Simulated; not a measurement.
## BP monolayer: optical mode 1 A2'' against strain, fitted and tested on a withheld row

System: BP monolayer, 1 B and 1 P in the cell. From the study “BP monolayer under uniaxial strain along the armchair direction, normal to a, with the width clamped”.

Method: DFT LDA, scalar-relativistic, plane waves, PAW; PAW set soft_1. Settings shared by all rows: cutoff 420 eV, 12×12×1 k-mesh. The width is clamped, so the contraction across the strain that a free sheet shows is left out. These are harmonic frequencies at zero temperature: anharmonic shifts, linewidths and thermal expansion are left out. The starting cell was built on a prototype and not taken from a measurement. The PAW files were made for PBE; the program adapts parts of them to the functional of the run, but their partial waves stay those of PBE, an approximation that was not tested in this session. Only the zone centre was solved, so an instability at another wavevector cannot show here. In a sheet the LO-TO splitting vanishes at the zone centre, so no such term is missing here.

Optical modes are counted from below at rest and tracked from member to member by their patterns, and modes that stay within 0.3 cm⁻¹ of each other stand once; the cell is clamped and the atoms are relaxed.

The table, with one value held back:

```
strain (%)  optical mode 1 A2'' (cm⁻¹)
        -3                      298.76
        -2                      305.59
        -1                      311.70
         0                      317.12
         1                      321.88
         2                      325.99
         3                           ?
         4                      332.39
         5                      334.71
```

Choose a law, fit it, and give the withheld optical mode 1 A2'' (strain = 3 %).

**Law.** A mode that keeps its pattern shifts smoothly with strain, linearly at first; a cubic holds the slope and its change. In symbols, ω = c0 + c1 x + c2 x² + c3 x³, x in %, with optical mode 1 A2'' in cm⁻¹.

**Fit.** Least squares on 8 rows gives c0 = 317.122, c1 = 5.0858, c2 = -0.33308 and c3 = 0.0039013.

```
strain (%)  computed      fit  computed − fit
        -3    298.76  298.762          -0.002
        -2    305.59  305.587           0.003
        -1    311.70  311.699           0.001
         0    317.12  317.122          -0.002
         1    321.88  321.879           0.001
         2    325.99  325.992          -0.002
         4    332.39  332.386           0.004
         5    334.71  334.712          -0.002
```

At zero strain the mode shifts by 5.09 cm⁻¹, or 1.6 %, for each percent of strain.

**Prediction.** At strain = 3 % the law predicts 329.487 cm⁻¹. The computed value is 329.49 cm⁻¹, within one unit of its last digit of the prediction. The row lies between fitted rows, so this is an interpolation. The miss is of the size of the rounding of the printed values.

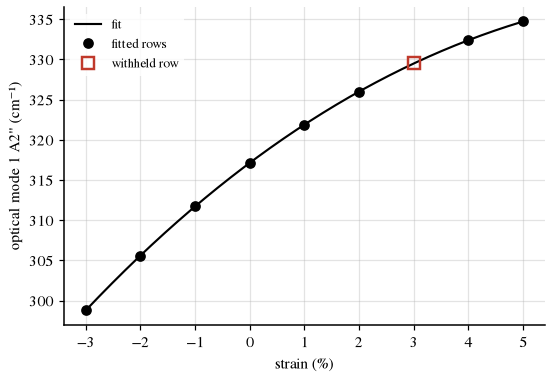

The rows, the fitted law and the withheld row.

Wall times in the study that this comes from, which may hold more runs than are used here (LDA, BP, 2 atoms, k-mesh 12×12×1, cutoff 420 eV), all on 4 threads of Arm Neoverse V1, shared host:

| run | runs | wall time |
| --- | --- | --- |
| cell relaxation | 2 | 5.2 to 7 s each |
| DFPT phonons | 9 | 8.8 to 12 s each |
| relaxation of atoms | 8 | 10 to 11 s each |

[Logs are printed without paths, hosts, clocks, repeated set-up lines and the standing remarks that a program may print on its own settings, such as how far it seeks lower states.]

[Hosts, paths, dates, database ids (printed as entryN), source tags and the programs' standing remarks are cut or masked in the printed files.]
